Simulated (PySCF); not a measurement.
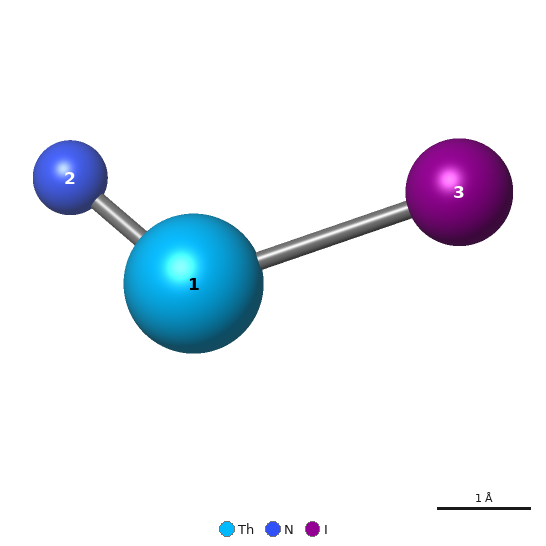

Numbered structure. Charge 0, singlet. The geometry was computed by an optimisation with PBE0/RSC97/def2-TZVP with core potentials.

Estimate the angles N2–Th1–I3.

| angle | degrees |
| --- | --- |
| N2–Th1–I3 | 120.7 |

The search tried a few shapes and spins; others may lie lower.

The run behind this (3 atoms in its input) took 3 min of wall time on 8 threads (processor not recorded).
